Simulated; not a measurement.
# Neighbours in InGa₃As₄, shell by shell

InGa₃As₄ (space group P4̄3m, No. 215), with a = 5.779 Å. The picture shows the structure after relaxing cell and atoms with r²SCAN.

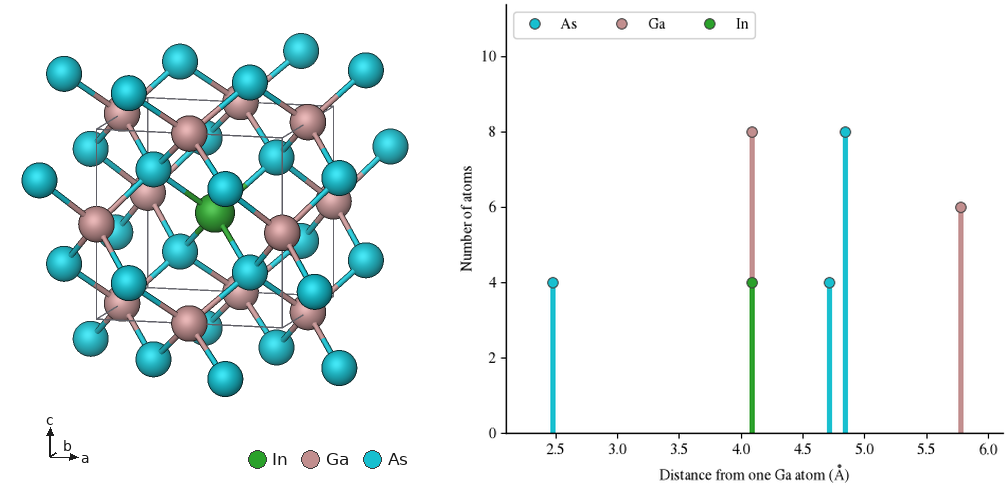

Counting outward from one Ga, the atoms come in shells: 4 As at 2.47 Å, 8 Ga at 4.09 Å, 4 In at 4.09 Å and 4 As at 4.71 Å. A pair distribution function has its peaks at these distances, each broadened by the atoms' motion. The nearest other Ga atoms lie 4.09 Å away, 1.65 times as far as the first shell.

| distance (Å) | element | atoms |
| --- | --- | --- |
| 2.472 | As | 4 |
| 4.087 | Ga | 8 |
| 4.087 | In | 4 |
| 4.709 | As | 4 |
| 4.842 | As | 8 |
| 5.779 | Ga | 6 |

The structure was constructed for the calculation and doesn't come from an experiment.

Measured cost: 33 s on 4 threads of Arm Neoverse V1, shared host (cell relaxation, r2SCAN, InGa3As4, 8 atoms, k-mesh 6×6×6, cutoff 500 eV).
